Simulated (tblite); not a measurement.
**C2H7AlF2O: geometry relaxation**

System: C2H7AlF2O, SMILES FC[O+]([AlH3-])CF.
Method: GFN2-xTB geometry optimisation, gas phase (tblite 0.8.0).

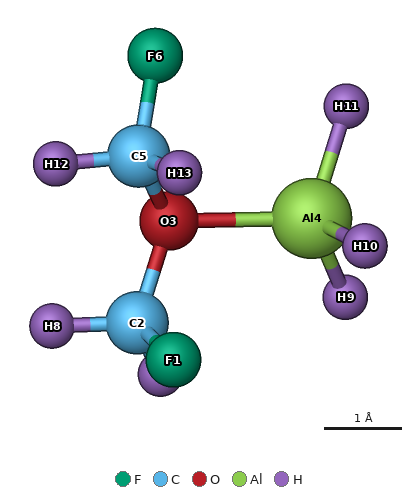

Figure 1. The starting structure (ball-and-stick view, seen at a tilt; atoms are numbered from 1 in the order of the input). Sticks mark near contacts.

## Input file
```
{"job": {"xc": "GFN2-xTB", "basis": "xTB", "kind": "relax"}, "charge": 0, "multiplicity": 1}
F      0.753800     1.808200     0.406400
C      0.862700     0.951300    -0.684600
O      0.261200    -0.316500    -0.433600
Al    -1.600200    -0.088700    -0.218500
C      0.825700    -0.920800     0.720200
F      0.393400    -2.232800     0.818300
H      0.430100     1.432300    -1.580400
H      1.953400     0.813900    -0.900200
H     -2.199300     0.683100    -1.462800
H     -1.890100     0.734500     1.127700
H     -2.297700    -1.531500    -0.101600
H      1.932500    -0.958100     0.628100
H      0.570000    -0.374300     1.663200
```

The first line tells a small driver script what to run in tblite; the rest is the geometry in Å.

Machine: 1 CPU thread, shared host.

Launched with:
```bash
OMP_NUM_THREADS=1 python <driver script> task.json out
```

## What the program printed
```
step      E/eV     max force
  0    -610.63514    3.152
  1    -610.89717    2.365
  2    -611.16483    1.088
  3    -611.24072    0.582
  4    -611.30386    0.408
  5    -611.31734    0.260
  6    -611.32907    0.256
  7    -611.33803    0.290
  8    -611.34558    0.308
  9    -611.35155    0.277
 10    -611.35876    0.268
 11    -611.36999    0.297
 12    -611.38466    0.360
 13    -611.39540    0.312
 14    -611.40312    0.248
 15    -611.40753    0.184
 16    -611.40981    0.128
 17    -611.41203    0.113
 18    -611.41375    0.113
 19    -611.41577    0.148
 20    -611.41844    0.162
 21    -611.42205    0.182
 22    -611.42585    0.181
 23    -611.42929    0.158
 24    -611.43274    0.147
 25    -611.43695    0.179
 26    -611.44235    0.277
 27    -611.44821    0.264
 28    -611.45319    0.168
 29    -611.45693    0.180
 30    -611.46110    0.217
 31    -611.46591    0.402
 32    -611.47535    0.485
 33    -611.48423    0.325
 34    -611.49773    0.257
 35    -611.50241    0.232
 36    -611.51293    0.419
 37    -611.52169    0.245
 38    -611.52809    0.164
 39    -611.53414    0.250
 40    -611.53852    0.248
 41    -611.55222    0.258
 42    -611.56176    0.233
 43    -611.56868    0.385
 44    -611.57964    0.327
 45    -611.58940    0.257
 46    -611.60478    0.251
 47    -611.61050    0.248
 48    -611.62454    0.379
 49    -611.63082    0.344
 50    -611.63981    0.358
 51    -611.64805    0.202
 52    -611.65973    0.265
 53    -611.66838    0.305
 54    -611.67839    0.207
 55    -611.68294    0.245
 56    -611.68602    0.200
 57    -611.68914    0.155
 58    -611.69582    0.185
 59    -611.70105    0.219
 60    -611.70765    0.207
 61    -611.71269    0.183
 62    -611.71816    0.163
 63    -611.72339    0.181
 64    -611.72905    0.260
 65    -611.73370    0.182
 66    -611.73724    0.213
 67    -611.73949    0.121
 68    -611.74104    0.114
 69    -611.74242    0.103
 70    -611.74412    0.096
 71    -611.74513    0.068
 72    -611.74568    0.057
 73    -611.74613    0.060
 74    -611.74686    0.075
 75    -611.74806    0.124
 76    -611.74956    0.133
 77    -611.75071    0.091
 78    -611.75129    0.064
 79    -611.75162    0.072
 80    -611.75198    0.065
 81    -611.75254    0.059
 82    -611.75335    0.068
 83    -611.75416    0.070
 84    -611.75494    0.073
 85    -611.75550    0.080
 86    -611.75593    0.072
 87    -611.75632    0.059
 88    -611.75663    0.040
 89    -611.75682    0.023
 90    -611.75691    0.021
 91    -611.75695    0.019
 92    -611.75698    0.013
 93    -611.75701    0.012
 94    -611.75704    0.014
 95    -611.75708    0.020
 96    -611.75716    0.027
 97    -611.75727    0.037
 98    -611.75743    0.041
 99    -611.75757    0.033
100    -611.75765    0.021
101    -611.75769    0.013
102    -611.75771    0.018
103    -611.75774    0.020
104    -611.75777    0.018
105    -611.75781    0.017
106    -611.75786    0.022
107    -611.75790    0.021
108    -611.75794    0.014
109    -611.75797    0.015
110    -611.75800    0.013
111    -611.75802    0.012
112    -611.75804    0.010
113    -611.75805    0.012
114    -611.75807    0.016
115    -611.75810    0.016
116    -611.75812    0.012
117    -611.75813    0.010
118    -611.75814    0.009
119    -611.75815    0.008
120    -611.75816    0.008
121    -611.75817    0.012
122    -611.75819    0.016
123    -611.75822    0.016
124    -611.75824    0.011
125    -611.75826    0.013
126    -611.75827    0.009
127    -611.75828    0.010
128    -611.75829    0.008
129    -611.75829    0.005
130    -611.75829    0.002
```

## Trajectory as extended XYZ (Å, eV, eV/Å), 12 frames, from step=0 to step=130
```
13
Properties=species:S:1:pos:R:3:forces:R:3 step=0 energy=-610.63514
F     0.7538    1.8082    0.4064    0.0270  -1.0080  -1.1000
C     0.8627    0.9513   -0.6846    0.6300  -0.2510   0.0910
O     0.2612   -0.3165   -0.4336    0.7490   1.2850   0.5850
Al   -1.6002   -0.0887   -0.2185   -3.1210  -0.1750   0.4060
C     0.8257   -0.9208    0.7202    0.2610  -0.9020   0.4700
F     0.3934   -2.2328    0.8183    0.3030   1.6310  -0.2770
H     0.4301    1.4323   -1.5804   -0.4580  -0.1970   0.4670
H     1.9534    0.8139   -0.9002   -0.3560   0.0540   0.4080
H    -2.1993    0.6831   -1.4628    0.8420   0.0260  -0.2120
H    -1.8901    0.7345    1.1277    0.7620  -0.0930  -0.1150
H    -2.2977   -1.5315   -0.1016    0.8270   0.1280  -0.0940
H     1.9325   -0.9581    0.6281   -0.2210  -0.0730  -0.1150
H     0.5700   -0.3743    1.6632   -0.2450  -0.4260  -0.5140
13
Properties=species:S:1:pos:R:3:forces:R:3 step=11 energy=-611.36999
F     0.8127    1.8263    0.3426   -0.0030   0.1290   0.0000
C     0.8683    0.9405   -0.6861   -0.0550  -0.0460   0.0010
O     0.2228   -0.2237   -0.3369   -0.2870  -0.0100  -0.0770
Al   -1.8355   -0.0976   -0.1752    0.0070   0.1540   0.0150
C     0.8212   -0.9019    0.7348   -0.0150   0.0040   0.0420
F     0.3656   -2.1622    0.7308   -0.0140   0.0320  -0.0010
H     0.3383    1.3575   -1.5436   -0.1060   0.1360  -0.0380
H     1.9335    0.7813   -0.8881    0.1850  -0.0820  -0.1150
H    -2.0135    0.7050   -1.5465    0.1490  -0.1390   0.1750
H    -1.7827    0.7448    1.1824   -0.0120  -0.1550  -0.1690
H    -2.2008   -1.6155   -0.1211    0.0600   0.0950  -0.0190
H     1.9089   -0.9312    0.6087    0.2300  -0.0500  -0.0650
H     0.5568   -0.4229    1.6804   -0.1390  -0.0670   0.2510
13
Properties=species:S:1:pos:R:3:forces:R:3 step=23 energy=-611.42929
F     0.9453    1.9051    0.2592    0.1460  -0.0470   0.0370
C     0.8487    0.9557   -0.7119    0.0160   0.0040   0.0210
O     0.1606   -0.1390   -0.2246    0.0540  -0.0070  -0.0090
Al   -1.8096   -0.0995   -0.1600    0.0120   0.0910  -0.0310
C     0.8000   -0.8935    0.7762    0.0020   0.0380   0.0370
F     0.3749   -2.1649    0.6673    0.0720   0.0580  -0.1240
H     0.2570    1.3948   -1.5249   -0.0450  -0.1360   0.0270
H     1.8754    0.7086   -1.0295   -0.0480  -0.0240   0.0570
H    -1.8410    0.6767   -1.5484   -0.0680  -0.0230   0.0910
H    -1.8675    0.7012    1.2096   -0.0390  -0.0320  -0.0930
H    -2.1601   -1.6097   -0.1510   -0.0160  -0.0310  -0.0010
H     1.8945   -0.8898    0.6432   -0.0570   0.0380  -0.0370
H     0.5174   -0.5450    1.7771   -0.0280   0.0710   0.0250
13
Properties=species:S:1:pos:R:3:forces:R:3 step=35 energy=-611.50241
F     1.3937    1.8674    0.1234   -0.0170  -0.1870   0.0020
C     0.8851    0.9306   -0.7298   -0.0780   0.0360   0.0170
O     0.1264    0.0075   -0.0299    0.0100   0.0500   0.0300
Al   -1.8524   -0.0967   -0.1624   -0.0800  -0.2100   0.0180
C     0.8089   -0.8417    0.8460   -0.1140  -0.0070  -0.0010
F     0.5755   -2.1172    0.4639    0.1880   0.0230  -0.0530
H     0.1753    1.4352   -1.3906    0.0610   0.0760  -0.1850
H     1.7406    0.4790   -1.2552   -0.0740   0.0210   0.0100
H    -1.8577    0.7076   -1.5136   -0.0050   0.0320  -0.0770
H    -2.1715    0.6658    1.1662    0.0670   0.0320   0.0860
H    -2.1276   -1.6492   -0.2012    0.1230   0.1970   0.0060
H     1.8929   -0.6569    0.8080   -0.0610  -0.0700   0.0680
H     0.4063   -0.7309    1.8575   -0.0170   0.0070   0.0790
13
Properties=species:S:1:pos:R:3:forces:R:3 step=47 energy=-611.61050
F     1.7456    1.5894   -0.0338    0.0310   0.0760  -0.1800
C     0.8719    0.8460   -0.7685   -0.0190   0.0700   0.0330
O     0.0684    0.1370    0.1177   -0.1430  -0.0420  -0.1660
Al   -1.8787   -0.0444   -0.1360    0.0480  -0.0050   0.0080
C     0.7706   -0.7643    0.9113   -0.0610   0.0580  -0.0640
F     0.9660   -1.9093    0.2097    0.1270   0.0250   0.0800
H     0.2235    1.5238   -1.3325    0.0000  -0.0190  -0.0040
H     1.4555    0.1887   -1.4297    0.0220   0.0530   0.0860
H    -1.9522    0.7350   -1.5121    0.0380   0.0670   0.1090
H    -2.2969    0.6376    1.2183    0.0590   0.0120  -0.0200
H    -1.9073   -1.5983   -0.2279   -0.0390  -0.0950   0.0580
H     1.7523   -0.3411    1.1653    0.0260  -0.1900   0.1580
H     0.1767   -0.9995    1.8006   -0.0900  -0.0090  -0.0980
13
Properties=species:S:1:pos:R:3:forces:R:3 step=59 energy=-611.70105
F     1.7780    1.5886   -0.1435   -0.0140   0.0630   0.0350
C     0.8857    0.8344   -0.8363    0.1350   0.0650  -0.1600
O     0.0804    0.1382    0.0509   -0.0940  -0.0490  -0.1090
Al   -1.8328   -0.0393   -0.0738    0.0220  -0.0980   0.0880
C     0.7037   -0.7563    0.9040   -0.0680  -0.1020   0.0510
F     1.1883   -1.8060    0.1982    0.0830  -0.0380  -0.1170
H     0.2231    1.4996   -1.4029    0.0570  -0.0110   0.0230
H     1.4636    0.1768   -1.5013    0.0070  -0.0440   0.0890
H    -1.9389    0.8052   -1.3966   -0.0490   0.0010  -0.0340
H    -2.1638    0.6342    1.3048    0.0140  -0.0230   0.0560
H    -1.8618   -1.6194   -0.1407   -0.0560   0.1060  -0.0210
H     1.5466   -0.3165    1.4496    0.0060   0.1050   0.0140
H    -0.0765   -1.1390    1.5698   -0.0430   0.0250   0.0840
13
Properties=species:S:1:pos:R:3:forces:R:3 step=70 energy=-611.74412
F     1.6786    1.6371   -0.0813   -0.0100  -0.0090  -0.0140
C     0.9425    0.8175   -0.8784    0.0030   0.0100   0.0580
O     0.0729    0.0698   -0.0928    0.0300  -0.0340  -0.0210
Al   -1.8376   -0.0315   -0.0134    0.0130   0.0040   0.0180
C     0.6508   -0.7618    0.8545    0.0160  -0.0720  -0.0610
F     1.3057   -1.7781    0.2345   -0.0180   0.0720  -0.0070
H     0.3200    1.4433   -1.5238   -0.0220  -0.0160  -0.0830
H     1.6456    0.1890   -1.4437   -0.0190   0.0020   0.0530
H    -2.0489    0.8239   -1.3153    0.0120   0.0420   0.0070
H    -1.9723    0.6148    1.4230   -0.0140  -0.0240  -0.0200
H    -1.9616   -1.5975   -0.0980   -0.0190   0.0110  -0.0080
H     1.3764   -0.2365    1.4853    0.0330   0.0240   0.0250
H    -0.1764   -1.1894    1.4316   -0.0060  -0.0080   0.0550
13
Properties=species:S:1:pos:R:3:forces:R:3 step=82 energy=-611.75335
F     1.5770    1.7016   -0.0795    0.0250   0.0150  -0.0300
C     0.9370    0.8068   -0.8775   -0.0270  -0.0060  -0.0100
O     0.0698    0.0476   -0.1043   -0.0370   0.0470   0.0190
Al   -1.8377   -0.0208   -0.0104    0.0070   0.0310   0.0430
C     0.6600   -0.7683    0.8471   -0.0180  -0.0290  -0.0260
F     1.3052   -1.7822    0.2174    0.0520  -0.0280   0.0340
H     0.3232    1.3620   -1.5954    0.0130  -0.0240   0.0030
H     1.7027    0.1864   -1.3633    0.0190   0.0250   0.0010
H    -2.0168    0.8865   -1.2857   -0.0190   0.0010   0.0110
H    -1.9541    0.5858    1.4455   -0.0150  -0.0070  -0.0290
H    -2.0086   -1.5797   -0.1188    0.0090   0.0110  -0.0310
H     1.3941   -0.2339    1.4643   -0.0110  -0.0100  -0.0180
H    -0.1564   -1.1914    1.4429    0.0000  -0.0250   0.0330
13
Properties=species:S:1:pos:R:3:forces:R:3 step=94 energy=-611.75704
F     1.5482    1.7293   -0.1163    0.0060   0.0030   0.0030
C     0.9356    0.7911   -0.8859    0.0010  -0.0030   0.0060
O     0.0701    0.0440   -0.0989    0.0070  -0.0080  -0.0040
Al   -1.8406    0.0008    0.0017    0.0030  -0.0010  -0.0110
C     0.6632   -0.7752    0.8507   -0.0040   0.0040   0.0020
F     1.3479   -1.7654    0.2242    0.0010   0.0030   0.0050
H     0.3249    1.3055   -1.6348   -0.0110   0.0010  -0.0010
H     1.7234    0.1717   -1.3357   -0.0020  -0.0050  -0.0080
H    -2.0307    0.9383   -1.2470    0.0000   0.0080  -0.0020
H    -1.9631    0.5731    1.4653    0.0040  -0.0030   0.0130
H    -2.0059   -1.5538   -0.1567   -0.0030  -0.0070  -0.0090
H     1.3735   -0.2314    1.4867    0.0000   0.0040  -0.0030
H    -0.1509   -1.2275    1.4289   -0.0030   0.0030   0.0090
13
Properties=species:S:1:pos:R:3:forces:R:3 step=106 energy=-611.75786
F     1.5580    1.7164   -0.1286    0.0130   0.0070  -0.0010
C     0.9312    0.7829   -0.8922   -0.0070   0.0000   0.0100
O     0.0712    0.0398   -0.0951   -0.0060   0.0020  -0.0060
Al   -1.8393    0.0002   -0.0049    0.0020  -0.0080  -0.0070
C     0.6660   -0.7677    0.8636    0.0120   0.0010  -0.0190
F     1.3565   -1.7615    0.2490   -0.0100   0.0000   0.0020
H     0.3105    1.3018   -1.6303    0.0090  -0.0090   0.0000
H     1.7097    0.1607   -1.3549   -0.0070  -0.0010   0.0040
H    -2.0269    0.9670   -1.2325    0.0020   0.0030   0.0050
H    -1.9604    0.5416    1.4717   -0.0040  -0.0040   0.0070
H    -2.0085   -1.5497   -0.2029    0.0010  -0.0010   0.0040
H     1.3748   -0.2142    1.4932   -0.0100   0.0030   0.0040
H    -0.1472   -1.2169    1.4462    0.0050   0.0070  -0.0030
13
Properties=species:S:1:pos:R:3:forces:R:3 step=118 energy=-611.75814
F     1.5734    1.7093   -0.1393    0.0000   0.0020   0.0010
C     0.9330    0.7795   -0.8962    0.0020   0.0010   0.0000
O     0.0692    0.0467   -0.0938    0.0010   0.0030  -0.0010
Al   -1.8403   -0.0037   -0.0038    0.0010   0.0020   0.0050
C     0.6637   -0.7597    0.8659   -0.0010   0.0040  -0.0010
F     1.3581   -1.7516    0.2537   -0.0030  -0.0070  -0.0040
H     0.3159    1.3015   -1.6349   -0.0010  -0.0030   0.0000
H     1.7027    0.1471   -1.3593    0.0020   0.0000   0.0000
H    -2.0252    0.9797   -1.2187   -0.0040  -0.0020   0.0020
H    -1.9674    0.5171    1.4805    0.0010   0.0020  -0.0010
H    -2.0057   -1.5515   -0.2163    0.0030  -0.0040  -0.0050
H     1.3679   -0.2035    1.4979    0.0020   0.0020   0.0040
H    -0.1495   -1.2105    1.4466   -0.0030   0.0020   0.0020
13
Properties=species:S:1:pos:R:3:forces:R:3 step=130 energy=-611.75829
F     1.5778    1.7123   -0.1450    0.0000   0.0010   0.0010
C     0.9348    0.7800   -0.8967    0.0010   0.0010  -0.0010
O     0.0697    0.0537   -0.0900    0.0020   0.0010   0.0000
Al   -1.8399   -0.0072   -0.0042    0.0010  -0.0010   0.0010
C     0.6624   -0.7557    0.8681   -0.0010  -0.0010   0.0000
F     1.3408   -1.7577    0.2542   -0.0010   0.0010   0.0000
H     0.3184    1.2992   -1.6378   -0.0010   0.0010  -0.0020
H     1.7029    0.1437   -1.3571    0.0000  -0.0010  -0.0010
H    -2.0302    0.9833   -1.2120    0.0000   0.0000  -0.0010
H    -1.9716    0.5040    1.4831    0.0000   0.0000   0.0000
H    -1.9950   -1.5547   -0.2297    0.0000   0.0000   0.0000
H     1.3775   -0.2053    1.4932   -0.0010  -0.0010   0.0010
H    -0.1519   -1.1953    1.4561    0.0000  -0.0010   0.0010
```

## Summary

```json
{"quantity": "outcome", "value": "converged"}
{"quantity": "total energy", "value": "−611.7583 eV"}
{"quantity": "peak memory", "value": "0.18 GiB"}
```

Run time: the GFN2-xTB geometry optimisation behind this (13 atoms in its input) took 0.49 s (wall time) on one thread of Arm Neoverse V2. The machine was shared with other jobs.
